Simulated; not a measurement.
# 1T-NiCl₂ monolayer from above and from the side

1T-NiCl₂ monolayer; a = 3.452 Å in the plane. This is the relaxed structure, by PBE with D3(BJ) dispersion.

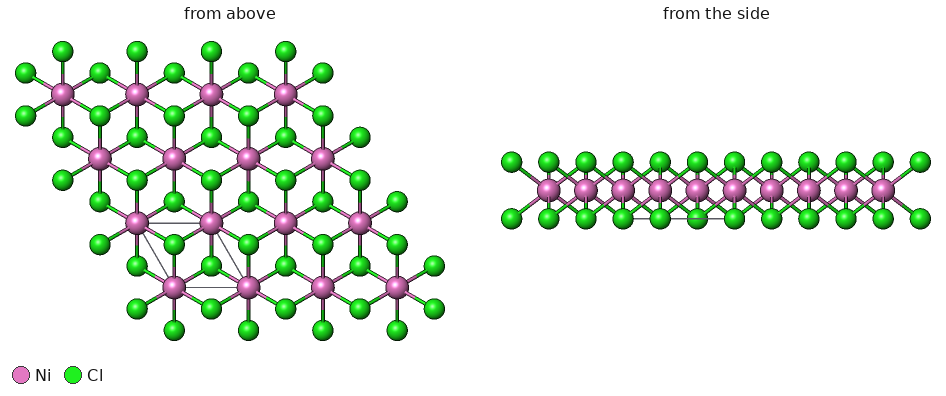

From bottom to top the planes hold Cl, Ni, Cl, and the layer measures 2.63 Å from the lowest to the highest nuclei. Each Ni has six Cl neighbours, 2.39 Å away, at the corners of an octahedron. Seen from above, the upper and lower neighbours of Ni show at different places, turned by about 60°, which tells the octahedron from a prism.

Run time: 30 s on 4 threads of Arm Neoverse V2, shared host (cell relaxation, PBE-D3(BJ), spin-polarised, NiCl2, 3 atoms, k-mesh 12×12×1, cutoff 420 eV).
